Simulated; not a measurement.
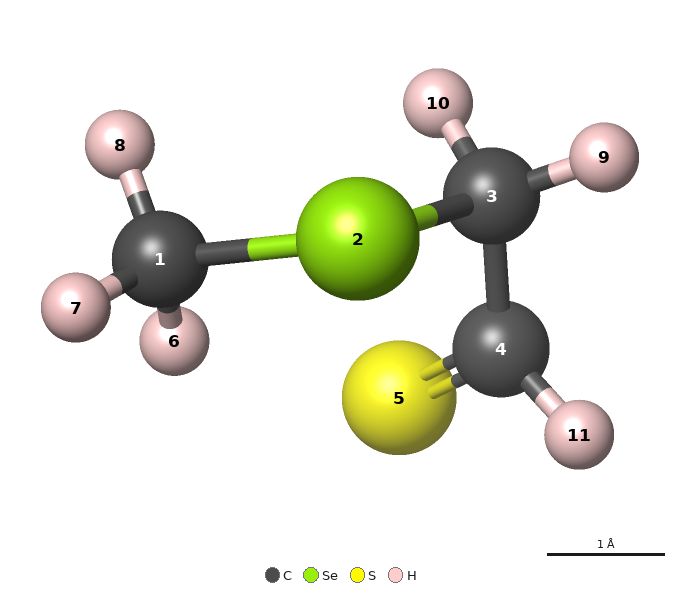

Orthographic view with a scale bar. The computed structure is the end point of a PBE-D4/def2-SVP optimisation. No frequency run is at hand to confirm it as a minimum.

Write Cartesian coordinates in Å in the frame of the picture: x to the right, y up, z towards the viewer, origin at the mean of the atomic positions.

```xyz
11
C3H6SSe
C   -1.67   0.06   0.59
Se   0.03   0.24   1.54
C    1.18   0.60  -0.05
C    1.26  -0.71  -0.74
S    0.38  -1.13  -2.06
H   -1.55  -0.64  -0.27
H   -2.40  -0.35   1.31
H   -2.02   1.04   0.22
H    2.14   0.93   0.38
H    0.72   1.40  -0.67
H    1.93  -1.45  -0.25
```

The run behind this (11 atoms in its input) took 28 s of wall time on 4 threads of Arm Neoverse V1. The host was shared, so the time is rough. The program was a development build.
